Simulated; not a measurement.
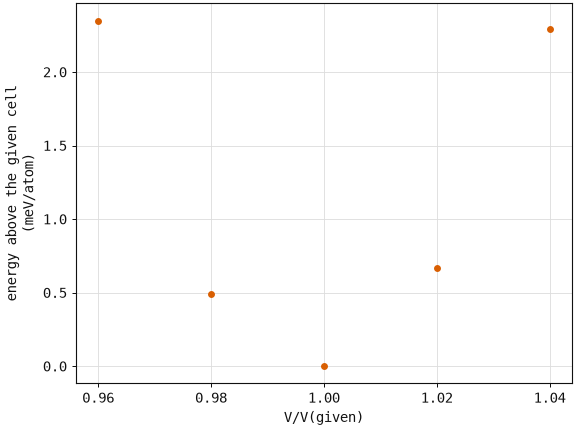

The figure shows the energy above the given cell against V/V(given) for RaH₃, space group Fm-3m (No. 225) (cell built by us, not taken from a database).

Structure:
```xyz
4
Lattice="0.0000 3.0859 3.0859 3.0859 0.0000 3.0859 3.0859 3.0859 0.0000" Properties=species:S:1:pos:R:3 pbc="T T T"
Ra    0.0000    0.0000    0.0000
H     3.0859    3.0859    3.0859
H     1.5430    1.5430    1.5430
H     4.6289    4.6289    4.6289
```

How it was computed, with an electronic-structure code: plane-wave density functional theory, PAW datasets, Gaussian smearing 0.05 eV: equation of state, the given cell scaled in volume with shape and atoms relaxed at each volume (as far as symmetry leaves them free). Level: PBEsol, no spin polarisation.

PAW set soft_2; wave cutoff 600 eV; k mesh 10×10×10; symmetry use detected.

V(given) is 14.69 Å³/atom.

From this curve and the settings, what does the calculation give for the pressure at the same points?

The pressure falls from 1.373 GPa at V/V(given) 0.96 to −1.115 GPa at 1.04, and changes sign near 1.00.

```
V/V(given)  pressure (GPa)
      0.96           1.373
      0.98           0.633
      1.00          -0.033
      1.02          -0.606
      1.04          -1.115
```

Time and hardware: 5 of the runs behind this (PBEsol single point; inputs of 4 atoms) took 2.5 to 11 s of wall time each (median 2.9 s), on 4 threads of Arm Neoverse N1. Launch command: `dft run input.yaml --threads 4 --pin off --max-ram 4096MiB --backend cpu --events-out ev --progress --plain --runs-dir out`. The hosts were shared, and the program was a development build.
